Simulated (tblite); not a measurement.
# GFN2-xTB run of C2H3AlO2 (SMILES C#[C][Al]([OH])[OH])

Aim: the energy change on altering one bond length of C2H3AlO2 at GFN2-xTB, from 2 runs. 

The calculation is run with tblite 0.8.0.

18 further runs of the same task are left out: 18 set aside as unsound or not needed.

## (1) The structure to begin with

C2H3AlO2: 8 atoms, total charge 0, spin state singlet. SMILES: `C#[C][Al]([OH])[OH]`. The shape was relaxed beforehand at GFN2-xTB. This is one conformer, not always the lowest.

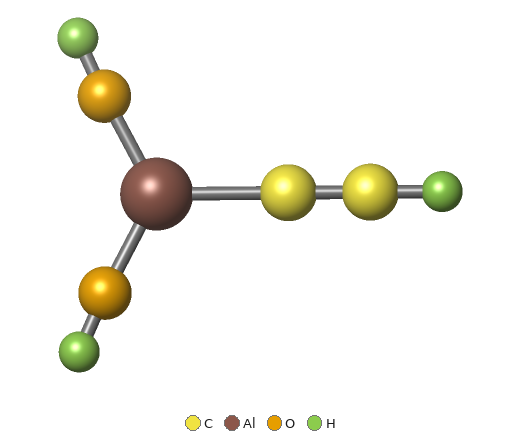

Viewed from a chosen angle; carbon yellow, aluminium brown, oxygen amber, hydrogen green.

## (2) The harmonic vibrations at GFN2-xTB

Contents of molecule.xyz:

```xyz
8
start geometry
C     -0.716516     1.863885     1.438143
C     -0.367024     0.949497     0.735166
Al     0.197396    -0.516764    -0.397667
O      1.492588    -0.270811    -1.375449
O     -0.651358    -1.919057    -0.313396
H     -1.022399     2.663385     2.053343
H      2.241113    -0.069592    -1.914451
H     -1.173800    -2.700544    -0.225679
```

Contents of run.py:

```python
import json
import numpy as np
from tblite.interface import Calculator
from tblite.interface import symbols_to_numbers
from ase.data import atomic_masses

symbols = list(map(str, np.loadtxt("molecule.xyz", skiprows=2, usecols=0, dtype=str, ndmin=1)))
numbers = np.array(symbols_to_numbers(symbols))
positions = np.loadtxt("molecule.xyz", skiprows=2, usecols=(1, 2, 3), ndmin=2) / 0.529177210903

tb = Calculator("GFN2-xTB", numbers, positions, charge=0, uhf=0)
tb.set("verbosity", 0)
tb.set("accuracy", 0.01)
wfn = tb.singlepoint()
h = 0.005  # bohr
n = positions.size
H, D = np.zeros((n, n)), np.zeros((n, 3))
for a in range(n):
    g, d = [], []
    for sign in (1, -1):
        x = positions.ravel().copy()
        x[a] += sign * h
        tb.update(x.reshape(-1, 3))
        y = tb.singlepoint()
        g.append(y.get('gradient').ravel())
        d.append(y.get('dipole'))
    H[a], D[a] = (g[0] - g[1]) / (2 * h), (d[0] - d[1]) / (2 * h)
mass = np.repeat(atomic_masses[numbers], 3)
H = (H + H.T) / 2 / np.sqrt(np.outer(mass, mass))
# project out translations and rotations
com = positions - atomic_masses[numbers] @ positions / atomic_masses[numbers].sum()
T = [np.tile(v, len(numbers)) for v in np.eye(3)] + [np.cross(com, v).ravel() for v in np.eye(3)]
U, sv, _ = np.linalg.svd((np.array(T) * np.sqrt(mass)).T)
Q = U[:, (sv > 1e-3 * sv.max()).sum():]
w, V = np.linalg.eigh(Q.T @ H @ Q)
freq = np.sign(w) * np.sqrt(np.abs(w)) * 5140.487
inten = (((Q @ V).T / np.sqrt(mass)) @ D) ** 2
inten = inten.sum(axis=1) * 974.88
print(f"E = {wfn.get('energy'):.8f} Eh, max gradient {np.abs(wfn.get('gradient')).max():.2e} Eh/bohr")
print("mode   frequency/cm^-1   IR/(km/mol)")
for i, (v, s) in enumerate(zip(freq, inten), 1):
    print(f"{i:4d} {v:14.2f} {s:14.3f}")
zpe = freq[freq > 0].sum() / 2 / 219474.63
print(f"imaginary modes: {(freq < -10).sum()}, zero-point energy {zpe:.6f} Eh = {zpe * 627.5095:.4f} kcal/mol")
out = {k: np.asarray(wfn.get(k)).tolist() for k in ("energy", "gradient", "charges", "dipole", "orbital-energies", "orbital-occupations")}
out.update(symbols=symbols, positions=(positions * 0.529177210903).tolist(), frequencies=freq.tolist(), intensities=inten.tolist(), zpe=zpe)
json.dump(out, open("results.json", "w"))
```

On the command line:

```console
$ python run.py
```

Output:

```text
E = -15.05732649 Eh, max gradient 2.25e-05 Eh/bohr
mode   frequency/cm^-1   IR/(km/mol)
   1          94.77          0.863
   2         145.73          0.479
   3         179.94         46.312
   4         194.02         61.402
   5         294.81          2.779
   6         302.02         41.776
   7         330.86        134.755
   8         397.74          0.092
   9         407.06        262.275
  10         527.74         18.615
  11         671.70         24.143
  12         676.33         25.602
  13         820.21        146.442
  14         970.70        188.798
  15        2166.98         10.295
  16        3331.25          1.468
  17        3802.62         57.418
  18        3804.17          8.350
imaginary modes: 0, zero-point energy 0.043555 Eh = 27.3315 kcal/mol
```

Run time: 0.83 s. Hardware: 1 thread of Intel Xeon at 2.50GHz (Skylake/Cascade Lake), shared host.

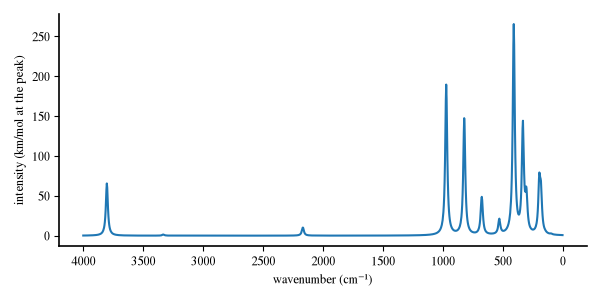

Harmonic infrared spectrum, unscaled, lines broadened by 10 cm⁻¹.

## (3) The distorted shape: energy and gradient at GFN2-xTB

Contents of calc.py:

```python
import json
import numpy as np
from ase import Atoms
from tblite.ase import TBLite
from ase.units import Debye

mol = Atoms(
    symbols=["C", "C", "Al", "O", "O", "H", "H", "H"],
    positions=[
        [-0.937064, 1.802179, 1.595320],
        [-0.598384, 0.885489, 0.890050],
        [-0.032264, -0.581751, -0.240620],
        [1.263606, -0.336981, -1.217760],
        [-0.870954, -1.990361, -0.161140],
        [-1.243374, 2.599839, 2.212690],
        [2.241670, -0.060910, -1.905830],
        [-1.403234, -2.763481, -0.061170],
    ],
)
start = mol.get_positions()

mol.calc = TBLite(method="GFN2-xTB", charge=0, accuracy=0.1, spin_polarization=1.0)
print(f"Potential energy: {mol.get_potential_energy():.6f} eV")
print(f"Dipole: {np.linalg.norm(mol.get_dipole_moment()) / Debye:.4f} D")
print("Charges:", np.round(mol.get_charges(), 4))
print("Forces (eV/angstrom):")
for a, F in zip(mol, mol.get_forces()):
    print(f"{a.symbol:<2} {F[0]:11.6f} {F[1]:11.6f} {F[2]:11.6f}")
json.dump(dict(energy=mol.get_potential_energy(), forces=mol.get_forces().tolist(), dipole=mol.get_dipole_moment().tolist(), charges=mol.get_charges().tolist(),
               symbols=mol.get_chemical_symbols(), start=start.tolist(), final=mol.positions.tolist()), open("results.json", "w"))
```

On the command line:

```console
$ python calc.py
```

Output:

```text
------------------------------------------------------------
  cycle        total energy    energy error   density error
------------------------------------------------------------
      1     -14.76188996869  -1.4961957E+01   3.9897796E-01
      2     -14.99109645331  -2.2920648E-01   3.1484613E-01
      3     -14.98895092349   2.1455298E-03   1.1440476E-01
      4     -14.88233973385   1.0661119E-01   8.6440245E-02
      5     -15.01664116941  -1.3430144E-01   2.9780399E-02
      6     -15.01837012754  -1.7289581E-03   8.9503346E-03
      7     -15.01867202617  -3.0189862E-04   4.3923322E-03
      8     -15.01867008608   1.9400848E-06   2.3248594E-03
      9     -15.01870331603  -3.3229952E-05   9.5366257E-04
     10     -15.01870327212   4.3914246E-08   1.8247183E-04
     11     -15.01870368973  -4.1760948E-07   5.8209511E-05
     12     -15.01870371003  -2.0300332E-08   1.4092825E-05
     13     -15.01870371012  -9.4738439E-11   7.1177786E-06
     14     -15.01870371050  -3.7325343E-10   4.8450028E-06
     15     -15.01870371063  -1.3258372E-10   4.7736568E-07
------------------------------------------------------------

 total:                                   0.020 sec
Potential energy: -408.679744 eV
Dipole: 0.5733 D
Charges: [-0.0754 -0.0863  0.375  -0.4289 -0.4513  0.073   0.2876  0.3064]
Forces (eV/angstrom):
C    -0.012786   -0.021528   -0.008434
C    -0.041283    0.010969    0.044915
Al    0.232153    0.045198   -0.166740
O     4.119842    1.188792   -2.885031
O    -0.040824   -0.014781    0.021763
H     0.012540    0.006561   -0.004411
H    -4.261306   -1.210119    2.992011
H    -0.008336   -0.005091    0.005926
```

It took 0.48 s on 1 thread of Intel Xeon at 2.50GHz (Skylake/Cascade Lake), shared host.

## (4) Results

At GFN2-xTB:

| quantity | value |
| --- | --- |
| first shape: total energy | -15.05733 Eh |
| first shape: dipole moment | 0.63 D |
| first shape: HOMO energy | -11.11 eV |
| first shape: LUMO energy | -6.26 eV |
| first shape: HOMO–LUMO gap | 4.85 eV |
| first shape: largest force on an atom | 0.002 eV/Å |
| first shape: lowest harmonic wavenumber | 95 cm⁻¹ |
| first shape: highest harmonic wavenumber | 3804 cm⁻¹ |
| first shape: zero-point energy | 114.4 kJ/mol |
| distorted shape: total energy | -15.01870 Eh |
| distorted shape: dipole moment | 0.57 D |
| distorted shape: largest force on an atom | 5.346 eV/Å |
| energy change with the O4–H7 bond stretched from 0.944 to 1.227 Å | 1.051 eV |

**Reading.** With the O4–H7 bond stretched from 0.944 to 1.227 Å the energy rises by 1.05 eV (101 kJ/mol). All 18 modes (first shape) are real, so the shape is a minimum at this level. Mulliken charges (first shape) run from -0.45 on O4 to +0.38 on Al3. Mulliken charges (distorted shape) run from -0.45 on O5 to +0.37 on Al3.
